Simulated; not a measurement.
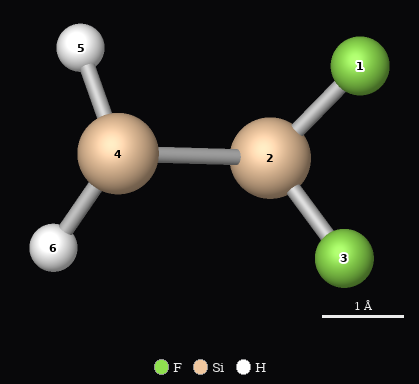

**Figure 1.** The starting structure (ball-and-stick view, seen at a tilt; atoms are numbered from 1 in the order of the input).

**Run report: Si₂H₂F₂, molecular dynamics (part 1 of 6)**

- system: Si₂H₂F₂
- method: RKS r2SCAN/STO-3G

It belongs to a series of runs on one base structure; here: dynamics from the last frame of an earlier run. Figures and captions count atoms from 1; the log counts them from 0 in places.

### The input
```yaml
crystal:
  periodic: [false, false, false]
  atoms:
    - { symbol: F, position_ang: [1.906202, -1.151157, 0.392148] }
    - { symbol: Si, position_ang: [0.346258, -0.909202, -0.087153] }
    - { symbol: F, position_ang: [-0.297365, -1.949117, 0.944505] }
    - { symbol: Si, position_ang: [-0.445505, 1.176751, 0.19247] }
    - { symbol: H, position_ang: [0.46612, 1.791292, -0.849042] }
    - { symbol: H, position_ang: [-1.881788, 1.124753, -0.221016] }
basis:
  gaussian: { orbitals: STO-3G }
hamiltonian:
  xc: r2scan
md:
  timestep: 0.25
  n_steps: 400
  ensemble: nve
  temperature: 300.0
  initial_velocities: maxwell_boltzmann
  seed: 511531
scf:
  lower_state_search: "off"
```

Hardware: 1 thread of Arm Neoverse N1, 16 GiB of memory available, shared host.

Run as:
```bash
dft run input.yaml --threads 1 --pin off --max-ram 2048MiB --backend cpu --events-out ev --progress --plain --runs-dir out
```

### Output
```
Engine: dft, aarch64-unknown-linux-gnu
Functional definition: r2SCAN
  parameter k0 = 0.174
  parameter k1 = 0.065
  parameter a1 = 4.9479
  exchange = r2scan_x(k0 = k0, k1 = k1, a1 = a1)
  correlation = r2scan_c
these checks for a lower state are left out or cut short: stability, starts, cluster_reference, orbital_swaps, neighbouring_geometries, increment
402 factors; integrals over basis functions are off by at most 1.4e-5 eV
mean field evaluation 1: about -20953.8964 eV, gradient 2.4e1 eV
mean field evaluation 2: about -20950.1315 eV, gradient 4.0e1 eV
mean field evaluation 4: about -20956.2164 eV, gradient 3.7e0 eV
mean field evaluation 8: about -20956.2377 eV, gradient 9.0e-2 eV
mean field evaluation 16: about -20956.2377 eV, gradient 3.4e-7 eV
mean field -20956.23772396 eV, -770.1275317074 hartree, gradient 3.4e-7 eV, S^2 0.000000; 0 other end points of the search recorded, 0 dependent functions left out
the calculation of the forces begins
reference -20956.23772861 eV, -770.1275318785 hartree; 24, 24 occupied and 6, 6 virtual orbitals, 402 factors
md step     0: t =     0.00 fs  T =   300.0 K  F+E_penalty+E_count = -20956.23772396 eV  E_kin = 0.155112 eV  conserved = -20956.08261196 eV  (14 SCF iters)
these checks for a lower state are left out or cut short: stability, starts, cluster_reference, orbital_swaps, neighbouring_geometries, increment
402 factors; integrals over basis functions are off by at most 1.4e-5 eV
mean field -20956.23850185 eV, -770.1275602944 hartree, gradient 1.7e-6 eV, S^2 0.000000; 0 other end points of the search recorded, 0 dependent functions left out
the calculation of the forces begins
reference -20956.23850651 eV, -770.1275604655 hartree; 24, 24 occupied and 6, 6 virtual orbitals, 402 factors
md step     1: t =     0.25 fs  T =   301.5 K  F+E_penalty+E_count = -20956.23850185 eV  E_kin = 0.155883 eV  conserved = -20956.08261899 eV  (13 SCF iters)
[... from here on the SCF iterations and repeated set-up lines of each step are left out, up to the last step ...]
md step     2: t =     0.50 fs  T =   304.8 K  F+E_penalty+E_count = -20956.24023203 eV  E_kin = 0.157606 eV  conserved = -20956.08262616 eV  (13 SCF iters)
md step     3: t =     0.75 fs  T =   309.8 K  F+E_penalty+E_count = -20956.24280596 eV  E_kin = 0.160173 eV  conserved = -20956.08263290 eV  (13 SCF iters)
md step     4: t =     1.00 fs  T =   316.2 K  F+E_penalty+E_count = -20956.24612261 eV  E_kin = 0.163484 eV  conserved = -20956.08263867 eV  (13 SCF iters)
md step     5: t =     1.25 fs  T =   323.9 K  F+E_penalty+E_count = -20956.25009671 eV  E_kin = 0.167454 eV  conserved = -20956.08264305 eV  (13 SCF iters)
md step     6: t =     1.50 fs  T =   332.7 K  F+E_penalty+E_count = -20956.25466540 eV  E_kin = 0.172020 eV  conserved = -20956.08264570 eV  (13 SCF iters)
md step     7: t =     1.75 fs  T =   342.6 K  F+E_penalty+E_count = -20956.25979367 eV  E_kin = 0.177147 eV  conserved = -20956.08264668 eV  (13 SCF iters)
md step     8: t =     2.00 fs  T =   353.6 K  F+E_penalty+E_count = -20956.26547583 eV  E_kin = 0.182830 eV  conserved = -20956.08264547 eV  (13 SCF iters)
md step     9: t =     2.25 fs  T =   365.7 K  F+E_penalty+E_count = -20956.27173662 eV  E_kin = 0.189094 eV  conserved = -20956.08264257 eV  (13 SCF iters)
md step    10: t =     2.50 fs  T =   379.1 K  F+E_penalty+E_count = -20956.27862652 eV  E_kin = 0.195988 eV  conserved = -20956.08263838 eV  (13 SCF iters)
md step    11: t =     2.75 fs  T =   393.7 K  F+E_penalty+E_count = -20956.28621501 eV  E_kin = 0.203581 eV  conserved = -20956.08263351 eV  (13 SCF iters)
md step    12: t =     3.00 fs  T =   409.9 K  F+E_penalty+E_count = -20956.29458091 eV  E_kin = 0.211952 eV  conserved = -20956.08262868 eV  (13 SCF iters)
md step    13: t =     3.25 fs  T =   427.8 K  F+E_penalty+E_count = -20956.30380074 eV  E_kin = 0.221176 eV  conserved = -20956.08262469 eV  (13 SCF iters)
md step    14: t =     3.50 fs  T =   447.4 K  F+E_penalty+E_count = -20956.31393598 eV  E_kin = 0.231314 eV  conserved = -20956.08262230 eV  (13 SCF iters)
md step    15: t =     3.75 fs  T =   468.8 K  F+E_penalty+E_count = -20956.32502070 eV  E_kin = 0.242398 eV  conserved = -20956.08262227 eV  (13 SCF iters)
md step    16: t =     4.00 fs  T =   492.1 K  F+E_penalty+E_count = -20956.33705040 eV  E_kin = 0.254425 eV  conserved = -20956.08262515 eV  (13 SCF iters)
md step    17: t =     4.25 fs  T =   517.1 K  F+E_penalty+E_count = -20956.34997361 eV  E_kin = 0.267342 eV  conserved = -20956.08263118 eV  (13 SCF iters)
md step    18: t =     4.50 fs  T =   543.6 K  F+E_penalty+E_count = -20956.36368743 eV  E_kin = 0.281047 eV  conserved = -20956.08264048 eV  (13 SCF iters)
md step    19: t =     4.75 fs  T =   571.3 K  F+E_penalty+E_count = -20956.37803673 eV  E_kin = 0.295384 eV  conserved = -20956.08265293 eV  (13 SCF iters)
md step    20: t =     5.00 fs  T =   599.9 K  F+E_penalty+E_count = -20956.39281708 eV  E_kin = 0.310149 eV  conserved = -20956.08266792 eV  (13 SCF iters)
md step    21: t =     5.25 fs  T =   628.8 K  F+E_penalty+E_count = -20956.40778195 eV  E_kin = 0.325097 eV  conserved = -20956.08268495 eV  (13 SCF iters)
md step    22: t =     5.50 fs  T =   657.5 K  F+E_penalty+E_count = -20956.42265199 eV  E_kin = 0.339949 eV  conserved = -20956.08270343 eV  (13 SCF iters)
md step    23: t =     5.75 fs  T =   685.4 K  F+E_penalty+E_count = -20956.43712585 eV  E_kin = 0.354403 eV  conserved = -20956.08272247 eV  (13 SCF iters)
md step    24: t =     6.00 fs  T =   712.0 K  F+E_penalty+E_count = -20956.45089235 eV  E_kin = 0.368151 eV  conserved = -20956.08274137 eV  (14 SCF iters)
md step    25: t =     6.25 fs  T =   736.7 K  F+E_penalty+E_count = -20956.46364186 eV  E_kin = 0.380882 eV  conserved = -20956.08275967 eV  (14 SCF iters)
md step    26: t =     6.50 fs  T =   758.7 K  F+E_penalty+E_count = -20956.47507660 eV  E_kin = 0.392300 eV  conserved = -20956.08277667 eV  (14 SCF iters)
md step    27: t =     6.75 fs  T =   777.8 K  F+E_penalty+E_count = -20956.48492076 eV  E_kin = 0.402129 eV  conserved = -20956.08279186 eV  (14 SCF iters)
md step    28: t =     7.00 fs  T =   793.2 K  F+E_penalty+E_count = -20956.49292903 eV  E_kin = 0.410124 eV  conserved = -20956.08280480 eV  (14 SCF iters)
md step    29: t =     7.25 fs  T =   804.7 K  F+E_penalty+E_count = -20956.49889414 eV  E_kin = 0.416079 eV  conserved = -20956.08281552 eV  (14 SCF iters)
md step    30: t =     7.50 fs  T =   812.0 K  F+E_penalty+E_count = -20956.50265144 eV  E_kin = 0.419829 eV  conserved = -20956.08282291 eV  (14 SCF iters)
md step    31: t =     7.75 fs  T =   814.8 K  F+E_penalty+E_count = -20956.50408626 eV  E_kin = 0.421259 eV  conserved = -20956.08282710 eV  (14 SCF iters)
md step    32: t =     8.00 fs  T =   812.9 K  F+E_penalty+E_count = -20956.50313646 eV  E_kin = 0.420309 eV  conserved = -20956.08282787 eV  (14 SCF iters)
md step    33: t =     8.25 fs  T =   806.5 K  F+E_penalty+E_count = -20956.49979575 eV  E_kin = 0.416971 eV  conserved = -20956.08282512 eV  (14 SCF iters)
md step    34: t =     8.50 fs  T =   795.5 K  F+E_penalty+E_count = -20956.49411510 eV  E_kin = 0.411296 eV  conserved = -20956.08281886 eV  (14 SCF iters)
md step    35: t =     8.75 fs  T =   780.2 K  F+E_penalty+E_count = -20956.48620213 eV  E_kin = 0.403393 eV  conserved = -20956.08280934 eV  (14 SCF iters)
md step    36: t =     9.00 fs  T =   760.9 K  F+E_penalty+E_count = -20956.47621800 eV  E_kin = 0.393421 eV  conserved = -20956.08279684 eV  (14 SCF iters)
md step    37: t =     9.25 fs  T =   738.0 K  F+E_penalty+E_count = -20956.46437238 eV  E_kin = 0.381591 eV  conserved = -20956.08278154 eV  (14 SCF iters)
md step    38: t =     9.50 fs  T =   712.0 K  F+E_penalty+E_count = -20956.45091725 eV  E_kin = 0.368153 eV  conserved = -20956.08276411 eV  (14 SCF iters)
md step    39: t =     9.75 fs  T =   683.5 K  F+E_penalty+E_count = -20956.43613801 eV  E_kin = 0.353393 eV  conserved = -20956.08274513 eV  (14 SCF iters)
md step    40: t =    10.00 fs  T =   653.0 K  F+E_penalty+E_count = -20956.42034404 eV  E_kin = 0.337619 eV  conserved = -20956.08272525 eV  (13 SCF iters)
md step    41: t =    10.25 fs  T =   621.1 K  F+E_penalty+E_count = -20956.40385818 eV  E_kin = 0.321153 eV  conserved = -20956.08270491 eV  (13 SCF iters)
md step    42: t =    10.50 fs  T =   588.6 K  F+E_penalty+E_count = -20956.38700676 eV  E_kin = 0.304321 eV  conserved = -20956.08268535 eV  (13 SCF iters)
md step    43: t =    10.75 fs  T =   555.9 K  F+E_penalty+E_count = -20956.37010678 eV  E_kin = 0.287440 eV  conserved = -20956.08266655 eV  (13 SCF iters)
md step    44: t =    11.00 fs  T =   523.8 K  F+E_penalty+E_count = -20956.35345818 eV  E_kin = 0.270808 eV  conserved = -20956.08264969 eV  (13 SCF iters)
md step    45: t =    11.25 fs  T =   492.6 K  F+E_penalty+E_count = -20956.33733267 eV  E_kin = 0.254698 eV  conserved = -20956.08263499 eV  (13 SCF iters)
md step    46: t =    11.50 fs  T =   462.9 K  F+E_penalty+E_count = -20956.32196744 eV  E_kin = 0.239345 eV  conserved = -20956.08262280 eV  (13 SCF iters)
md step    47: t =    11.75 fs  T =   435.1 K  F+E_penalty+E_count = -20956.30755916 eV  E_kin = 0.224946 eV  conserved = -20956.08261332 eV  (13 SCF iters)
md step    48: t =    12.00 fs  T =   409.4 K  F+E_penalty+E_count = -20956.29426033 eV  E_kin = 0.211654 eV  conserved = -20956.08260677 eV  (14 SCF iters)
md step    49: t =    12.25 fs  T =   386.0 K  F+E_penalty+E_count = -20956.28217720 eV  E_kin = 0.199574 eV  conserved = -20956.08260309 eV  (14 SCF iters)
md step    50: t =    12.50 fs  T =   365.1 K  F+E_penalty+E_count = -20956.27137023 eV  E_kin = 0.188768 eV  conserved = -20956.08260214 eV  (13 SCF iters)
md step    51: t =    12.75 fs  T =   346.7 K  F+E_penalty+E_count = -20956.26185650 eV  E_kin = 0.179253 eV  conserved = -20956.08260370 eV  (13 SCF iters)
md step    52: t =    13.00 fs  T =   330.7 K  F+E_penalty+E_count = -20956.25361416 eV  E_kin = 0.171007 eV  conserved = -20956.08260754 eV  (13 SCF iters)
md step    53: t =    13.25 fs  T =   317.1 K  F+E_penalty+E_count = -20956.24658794 eV  E_kin = 0.163975 eV  conserved = -20956.08261276 eV  (14 SCF iters)
md step    54: t =    13.50 fs  T =   305.7 K  F+E_penalty+E_count = -20956.24069816 eV  E_kin = 0.158079 eV  conserved = -20956.08261908 eV  (14 SCF iters)
md step    55: t =    13.75 fs  T =   296.3 K  F+E_penalty+E_count = -20956.23584869 eV  E_kin = 0.153223 eV  conserved = -20956.08262578 eV  (14 SCF iters)
md step    56: t =    14.00 fs  T =   288.8 K  F+E_penalty+E_count = -20956.23193718 eV  E_kin = 0.149305 eV  conserved = -20956.08263230 eV  (14 SCF iters)
md step    57: t =    14.25 fs  T =   282.8 K  F+E_penalty+E_count = -20956.22886469 eV  E_kin = 0.146227 eV  conserved = -20956.08263804 eV  (14 SCF iters)
md step    58: t =    14.50 fs  T =   278.3 K  F+E_penalty+E_count = -20956.22654478 eV  E_kin = 0.143903 eV  conserved = -20956.08264208 eV  (14 SCF iters)
md step    59: t =    14.75 fs  T =   275.2 K  F+E_penalty+E_count = -20956.22491322 eV  E_kin = 0.142268 eV  conserved = -20956.08264478 eV  (14 SCF iters)
md step    60: t =    15.00 fs  T =   273.3 K  F+E_penalty+E_count = -20956.22393187 eV  E_kin = 0.141286 eV  conserved = -20956.08264559 eV  (14 SCF iters)
md step    61: t =    15.25 fs  T =   272.6 K  F+E_penalty+E_count = -20956.22359374 eV  E_kin = 0.140949 eV  conserved = -20956.08264469 eV  (14 SCF iters)
md step    62: t =    15.50 fs  T =   273.2 K  F+E_penalty+E_count = -20956.22392184 eV  E_kin = 0.141280 eV  conserved = -20956.08264182 eV  (14 SCF iters)
md step    63: t =    15.75 fs  T =   275.3 K  F+E_penalty+E_count = -20956.22496714 eV  E_kin = 0.142329 eV  conserved = -20956.08263765 eV  (13 SCF iters)
md step    64: t =    16.00 fs  T =   278.8 K  F+E_penalty+E_count = -20956.22680104 eV  E_kin = 0.144168 eV  conserved = -20956.08263279 eV  (13 SCF iters)
md step    65: t =    16.25 fs  T =   284.1 K  F+E_penalty+E_count = -20956.22950602 eV  E_kin = 0.146878 eV  conserved = -20956.08262791 eV  (13 SCF iters)
md step    66: t =    16.50 fs  T =   291.2 K  F+E_penalty+E_count = -20956.23316461 eV  E_kin = 0.150541 eV  conserved = -20956.08262379 eV  (13 SCF iters)
md step    67: t =    16.75 fs  T =   300.2 K  F+E_penalty+E_count = -20956.23784717 eV  E_kin = 0.155226 eV  conserved = -20956.08262119 eV  (13 SCF iters)
md step    68: t =    17.00 fs  T =   311.3 K  F+E_penalty+E_count = -20956.24360032 eV  E_kin = 0.160980 eV  conserved = -20956.08262073 eV  (13 SCF iters)
md step    69: t =    17.25 fs  T =   324.6 K  F+E_penalty+E_count = -20956.25043695 eV  E_kin = 0.167814 eV  conserved = -20956.08262286 eV  (13 SCF iters)
md step    70: t =    17.50 fs  T =   339.8 K  F+E_penalty+E_count = -20956.25832889 eV  E_kin = 0.175701 eV  conserved = -20956.08262773 eV  (14 SCF iters)
md step    71: t =    17.75 fs  T =   357.0 K  F+E_penalty+E_count = -20956.26720355 eV  E_kin = 0.184568 eV  conserved = -20956.08263549 eV  (14 SCF iters)
md step    72: t =    18.00 fs  T =   375.8 K  F+E_penalty+E_count = -20956.27694317 eV  E_kin = 0.194297 eV  conserved = -20956.08264583 eV  (14 SCF iters)
md step    73: t =    18.25 fs  T =   396.0 K  F+E_penalty+E_count = -20956.28738849 eV  E_kin = 0.204730 eV  conserved = -20956.08265836 eV  (14 SCF iters)
md step    74: t =    18.50 fs  T =   417.1 K  F+E_penalty+E_count = -20956.29834454 eV  E_kin = 0.215672 eV  conserved = -20956.08267255 eV  (14 SCF iters)
md step    75: t =    18.75 fs  T =   438.8 K  F+E_penalty+E_count = -20956.30958840 eV  E_kin = 0.226901 eV  conserved = -20956.08268788 eV  (14 SCF iters)
md step    76: t =    19.00 fs  T =   460.6 K  F+E_penalty+E_count = -20956.32087767 eV  E_kin = 0.238174 eV  conserved = -20956.08270379 eV  (14 SCF iters)
md step    77: t =    19.25 fs  T =   482.1 K  F+E_penalty+E_count = -20956.33195895 eV  E_kin = 0.249239 eV  conserved = -20956.08271976 eV  (13 SCF iters)
md step    78: t =    19.50 fs  T =   502.6 K  F+E_penalty+E_count = -20956.34257632 eV  E_kin = 0.259841 eV  conserved = -20956.08273529 eV  (13 SCF iters)
md step    79: t =    19.75 fs  T =   521.7 K  F+E_penalty+E_count = -20956.35247931 eV  E_kin = 0.269729 eV  conserved = -20956.08274989 eV  (13 SCF iters)
md step    80: t =    20.00 fs  T =   539.0 K  F+E_penalty+E_count = -20956.36143078 eV  E_kin = 0.278668 eV  conserved = -20956.08276311 eV  (14 SCF iters)
md step    81: t =    20.25 fs  T =   554.0 K  F+E_penalty+E_count = -20956.36921432 eV  E_kin = 0.286440 eV  conserved = -20956.08277458 eV  (14 SCF iters)
md step    82: t =    20.50 fs  T =   566.4 K  F+E_penalty+E_count = -20956.37564087 eV  E_kin = 0.292857 eV  conserved = -20956.08278391 eV  (14 SCF iters)
md step    83: t =    20.75 fs  T =   575.9 K  F+E_penalty+E_count = -20956.38055505 eV  E_kin = 0.297764 eV  conserved = -20956.08279072 eV  (14 SCF iters)
md step    84: t =    21.00 fs  T =   582.3 K  F+E_penalty+E_count = -20956.38384153 eV  E_kin = 0.301047 eV  conserved = -20956.08279464 eV  (14 SCF iters)
md step    85: t =    21.25 fs  T =   585.3 K  F+E_penalty+E_count = -20956.38543091 eV  E_kin = 0.302636 eV  conserved = -20956.08279540 eV  (14 SCF iters)
md step    86: t =    21.50 fs  T =   585.1 K  F+E_penalty+E_count = -20956.38530397 eV  E_kin = 0.302511 eV  conserved = -20956.08279259 eV  (14 SCF iters)
md step    87: t =    21.75 fs  T =   581.6 K  F+E_penalty+E_count = -20956.38349498 eV  E_kin = 0.300708 eV  conserved = -20956.08278672 eV  (14 SCF iters)
md step    88: t =    22.00 fs  T =   575.0 K  F+E_penalty+E_count = -20956.38009052 eV  E_kin = 0.297313 eV  conserved = -20956.08277770 eV  (14 SCF iters)
md step    89: t =    22.25 fs  T =   565.6 K  F+E_penalty+E_count = -20956.37522821 eV  E_kin = 0.292462 eV  conserved = -20956.08276576 eV  (14 SCF iters)
md step    90: t =    22.50 fs  T =   553.8 K  F+E_penalty+E_count = -20956.36909206 eV  E_kin = 0.286341 eV  conserved = -20956.08275136 eV  (14 SCF iters)
md step    91: t =    22.75 fs  T =   539.9 K  F+E_penalty+E_count = -20956.36190549 eV  E_kin = 0.279170 eV  conserved = -20956.08273507 eV  (14 SCF iters)
md step    92: t =    23.00 fs  T =   524.5 K  F+E_penalty+E_count = -20956.35392235 eV  E_kin = 0.271205 eV  conserved = -20956.08271758 eV  (14 SCF iters)
md step    93: t =    23.25 fs  T =   508.1 K  F+E_penalty+E_count = -20956.34541630 eV  E_kin = 0.262717 eV  conserved = -20956.08269960 eV  (14 SCF iters)
md step    94: t =    23.50 fs  T =   491.2 K  F+E_penalty+E_count = -20956.33666966 eV  E_kin = 0.253988 eV  conserved = -20956.08268181 eV  (14 SCF iters)
md step    95: t =    23.75 fs  T =   474.4 K  F+E_penalty+E_count = -20956.32796227 eV  E_kin = 0.245297 eV  conserved = -20956.08266489 eV  (14 SCF iters)
md step    96: t =    24.00 fs  T =   458.2 K  F+E_penalty+E_count = -20956.31956074 eV  E_kin = 0.236912 eV  conserved = -20956.08264918 eV  (14 SCF iters)
md step    97: t =    24.25 fs  T =   443.0 K  F+E_penalty+E_count = -20956.31170962 eV  E_kin = 0.229074 eV  conserved = -20956.08263573 eV  (14 SCF iters)
md step    98: t =    24.50 fs  T =   429.4 K  F+E_penalty+E_count = -20956.30462142 eV  E_kin = 0.221997 eV  conserved = -20956.08262471 eV  (14 SCF iters)
md step    99: t =    24.75 fs  T =   417.5 K  F+E_penalty+E_count = -20956.29847089 eV  E_kin = 0.215854 eV  conserved = -20956.08261642 eV  (14 SCF iters)
md step   100: t =    25.00 fs  T =   407.7 K  F+E_penalty+E_count = -20956.29338991 eV  E_kin = 0.210779 eV  conserved = -20956.08261104 eV  (14 SCF iters)
md step   101: t =    25.25 fs  T =   400.1 K  F+E_penalty+E_count = -20956.28946459 eV  E_kin = 0.206856 eV  conserved = -20956.08260851 eV  (14 SCF iters)
md step   102: t =    25.50 fs  T =   394.8 K  F+E_penalty+E_count = -20956.28673502 eV  E_kin = 0.204126 eV  conserved = -20956.08260892 eV  (14 SCF iters)
md step   103: t =    25.75 fs  T =   391.8 K  F+E_penalty+E_count = -20956.28519629 eV  E_kin = 0.202584 eV  conserved = -20956.08261199 eV  (14 SCF iters)
md step   104: t =    26.00 fs  T =   391.0 K  F+E_penalty+E_count = -20956.28480243 eV  E_kin = 0.202185 eV  conserved = -20956.08261731 eV  (14 SCF iters)
md step   105: t =    26.25 fs  T =   392.3 K  F+E_penalty+E_count = -20956.28547223 eV  E_kin = 0.202848 eV  conserved = -20956.08262471 eV  (14 SCF iters)
md step   106: t =    26.50 fs  T =   395.4 K  F+E_penalty+E_count = -20956.28709559 eV  E_kin = 0.204462 eV  conserved = -20956.08263335 eV  (14 SCF iters)
md step   107: t =    26.75 fs  T =   400.2 K  F+E_penalty+E_count = -20956.28954285 eV  E_kin = 0.206900 eV  conserved = -20956.08264246 eV  (14 SCF iters)
md step   108: t =    27.00 fs  T =   406.2 K  F+E_penalty+E_count = -20956.29267485 eV  E_kin = 0.210023 eV  conserved = -20956.08265152 eV  (14 SCF iters)
md step   109: t =    27.25 fs  T =   413.3 K  F+E_penalty+E_count = -20956.29635307 eV  E_kin = 0.213693 eV  conserved = -20956.08265995 eV  (14 SCF iters)
md step   110: t =    27.50 fs  T =   421.2 K  F+E_penalty+E_count = -20956.30045008 eV  E_kin = 0.217783 eV  conserved = -20956.08266715 eV  (14 SCF iters)
md step   111: t =    27.75 fs  T =   429.7 K  F+E_penalty+E_count = -20956.30485897 eV  E_kin = 0.222186 eV  conserved = -20956.08267250 eV  (14 SCF iters)
md step   112: t =    28.00 fs  T =   438.7 K  F+E_penalty+E_count = -20956.30950155 eV  E_kin = 0.226826 eV  conserved = -20956.08267567 eV  (14 SCF iters)
md step   113: t =    28.25 fs  T =   448.0 K  F+E_penalty+E_count = -20956.31433392 eV  E_kin = 0.231657 eV  conserved = -20956.08267644 eV  (14 SCF iters)
md step   114: t =    28.50 fs  T =   457.7 K  F+E_penalty+E_count = -20956.31934943 eV  E_kin = 0.236675 eV  conserved = -20956.08267475 eV  (14 SCF iters)
md step   115: t =    28.75 fs  T =   467.9 K  F+E_penalty+E_count = -20956.32457896 eV  E_kin = 0.241908 eV  conserved = -20956.08267128 eV  (14 SCF iters)
md step   116: t =    29.00 fs  T =   478.5 K  F+E_penalty+E_count = -20956.33008530 eV  E_kin = 0.247419 eV  conserved = -20956.08266584 eV  (14 SCF iters)
md step   117: t =    29.25 fs  T =   489.9 K  F+E_penalty+E_count = -20956.33595789 eV  E_kin = 0.253299 eV  conserved = -20956.08265932 eV  (14 SCF iters)
md step   118: t =    29.50 fs  T =   502.2 K  F+E_penalty+E_count = -20956.34230196 eV  E_kin = 0.259650 eV  conserved = -20956.08265243 eV  (14 SCF iters)
md step   119: t =    29.75 fs  T =   515.6 K  F+E_penalty+E_count = -20956.34922725 eV  E_kin = 0.266582 eV  conserved = -20956.08264553 eV  (14 SCF iters)
md step   120: t =    30.00 fs  T =   530.3 K  F+E_penalty+E_count = -20956.35683786 eV  E_kin = 0.274198 eV  conserved = -20956.08264001 eV  (14 SCF iters)
```

The r2SCAN/STO-3G dynamics run behind this (6 atoms in its input) took 14 min (wall time) on one thread of Arm Neoverse N1. The machine was shared, so the time is rough. The program was a development build.
